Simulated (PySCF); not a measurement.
# C₆H₁₁N₃ (SMILES CCn1nc(C)c(C)n1): what the fields show

```xyz
20

C     3.0181   -0.4189    0.6680
C     2.3238    0.5035   -0.3304
N     0.9002    0.3406   -0.2766
N     0.2608   -0.5465   -1.0037
C    -1.0127   -0.4349   -0.6445
C    -2.1040   -1.2524   -1.2296
C    -1.0902    0.5697    0.3409
C    -2.2844    1.0803    1.0584
N     0.1393    1.0286    0.5433
H     2.7832   -1.4567    0.4445
H     2.6851   -0.1938    1.6782
H     4.0944   -0.2812    0.6135
H     2.6422    0.2718   -1.3490
H     2.5423    1.5483   -0.0996
H    -1.6915   -1.9354   -1.9665
H    -2.8421   -0.6098   -1.7090
H    -2.6083   -1.8243   -0.4510
H    -2.7740    0.2730    1.6025
H    -1.9853    1.8555    1.7579
H    -3.0018    1.4932    0.3498
```

Geometry: GFN2-xTB.

Method: PBE0/pcSseg-1, SCF density, gas phase, non-relativistic (PySCF 2.14.0).

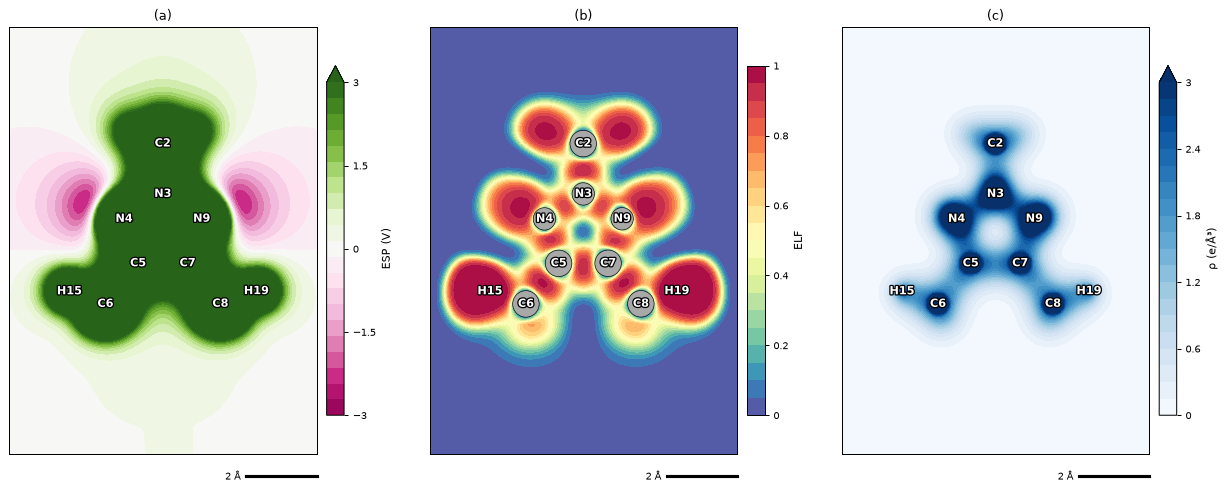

Figure 1. (a) electrostatic potential; (b) ELF; (c) electron density on the plane of atoms C5, C6 and H15. Grey discs cover the atomic cores in the ELF map.

> Interpret the plot.

The plane passes through C, N and H nuclei.
N–N (1.31 Å): the density is about 2.7 e/Å³ at the midpoint; the ELF peaks at about 0.90 between the atoms; localised, covalent bonding.
C–N (1.33 Å): the density is about 2.5 e/Å³ at the midpoint; the ELF peaks at about 0.90 between the atoms (localised, covalent bonding).
C–C (1.41 Å): ρ at the midpoint is about 2 e/Å³; the ELF peaks at about 0.95 between the atoms, as expected for a covalent bond.
C–H (1.09 Å): ρ is about 2 e/Å³ halfway; the ELF climbs to about 1 towards the hydrogen, as it does in any bond to H: an ordinary covalent bond to hydrogen.
C–N (1.43 Å): ρ at the midpoint is about 2 e/Å³; the ELF peaks at about 0.95 between the atoms; a covalent bond.
The ELF also peaks beside N4 and N9, away from the bonds: lone-pair regions.
In this plane, outside the dense part of the molecule, the potential is most negative (−2.4 V) near N4 and N9.

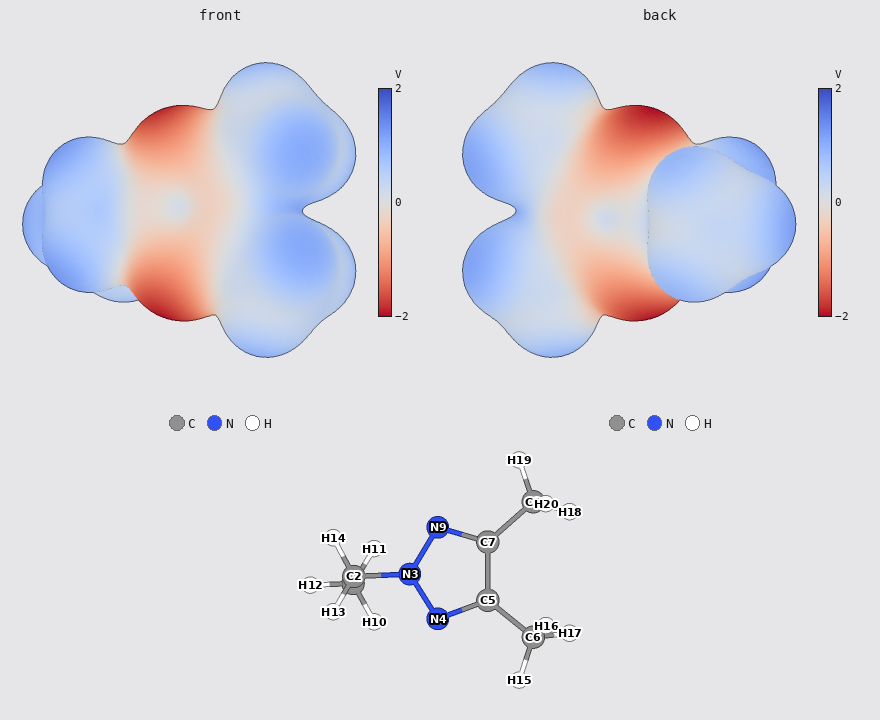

Figure 2. The molecular electrostatic potential painted on the density surface at 0.004 e/bohr³, seen from the front and from behind; the colour scale runs from red (negative) to blue (positive). The bare structure is drawn below in the same view.

> Where is the surface potential most negative and most positive?

The most negative region (about −1.9 V, or −44 kcal/mol for a unit charge) lies over N4 and N9, the most positive (about +1.2 V, or +28 kcal/mol for a unit charge) over H13 and H14.

> How polar is the molecule by this calculation?

Its dipole moment is 0.24 D.

Run time: the PBE0/pcSseg-1 NMR shielding run behind this (20 atoms in its input) took 44 s of wall time on one thread of Arm Neoverse V1, with a peak memory of 0.93 GiB. The host was shared with other jobs, which can slow a run.
